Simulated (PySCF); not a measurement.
**CH₅GeS: excited-state calculation**

- system: CH₅GeS, multiplicity 2, SMILES C[S][GeH2]
- method: TDA (TPSSh)/pc-0, UKS (PySCF 2.14.0)

The geometry comes from this level: PBE0-D4/def2-TZVP.

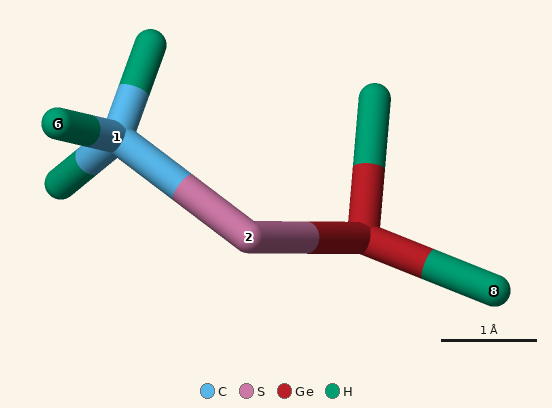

The structure as given in the input (stick view, seen at a tilt; atoms are numbered from 1 in the order of the input). Sticks mark near contacts. Bond lengths as drawn: C–H 1.09 Å, C–S 1.81 Å, Ge–H 1.55 Å and Ge–S 2.21 Å.

**The input (calc.py)**
```python
from pyscf import gto, dft, tdscf

system = gto.Mole()
system.atom = [
    ('C', (-0.638800, 1.117100, -0.402100)),
    ('S', (-0.851700, -0.165700, 0.859600)),
    ('Ge', (0.635300, -1.648900, 0.181700)),
    ('H', (-0.953800, 0.758700, -1.381500)),
    ('H', (0.395600, 1.457800, -0.444800)),
    ('H', (-1.275800, 1.952200, -0.111100)),
    ('H', (1.964600, -0.906300, -0.127100)),
    ('H', (0.816700, -2.622000, 1.369500)),
]
system.spin = 1
system.basis = 'pc-0'
system.max_memory = 1860
system.verbose = 3
system.build()

ks = dft.UKS(system)
ks.xc = 'tpssh'
ks.grids.level = 4
ks.conv_tol = 1e-10
ks.kernel()
if not ks.converged:
    ks = ks.newton().run(ks.mo_coeff, ks.mo_occ)

energy = ks.e_tot
print('E = %.10f Eh' % energy)

td = tdscf.TDA(ks)
td.nstates = 3
td.kernel()
td.analyze()
roots = td.e * 27.211386
osc = td.oscillator_strength()
print('state   eV      nm      f')
for i, (w, f) in enumerate(zip(roots, osc), 1):
    print('%3d %9.4f %8.1f %9.5f' % (i, w, 1239.842 / w, f))
```

Launch command:
```bash
OMP_NUM_THREADS=1 python calc.py
```

**Output**
```
WARN: HOMO -0.188032651953074 >= LUMO -0.188032651953068

converged SCF energy = -2514.3730052662  <S^2> = 0.75124795  2S+1 = 2.0012476
E = -2514.3730052662 Eh
Excitation energies (eV)
[2.99457851 4.15557346 4.78084444]

** Excitation energies and oscillator strengths **
state   eV      nm      f
  1    2.9946    414.0   0.02700
  2    4.1556    298.4   0.03733
  3    4.7808    259.3   0.03051
```

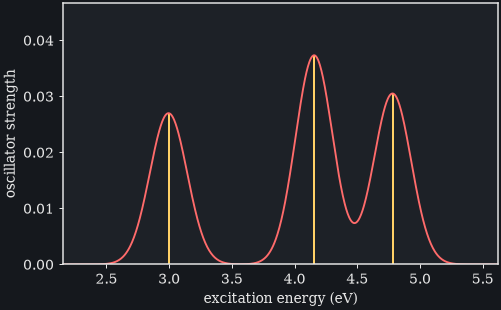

Computed excitations as sticks (degenerate states added up, dark ones marked on the axis), with a Gaussian envelope of 0.35 eV full width at half maximum, scaled to the tallest. Of the 3 states the lowest lies at 2.99 eV (f = 0.027); the strongest line is at 4.16 eV, or 298 nm (f = 0.037).

**Results in brief**

| quantity | value |
| --- | --- |
| outcome | converged |
| total energy | −2514.373005 hartree |
| basis functions | 54 |
| ⟨S²⟩ | 0.751 |
| dipole moment | 1.72 D |
| lowest excitation | 2.99 eV |
| hardware | 1 thread of Arm Neoverse V1, 24 GiB of memory available, shared host |
| wall time | 3.5 min |
| peak memory | 0.55 GiB |
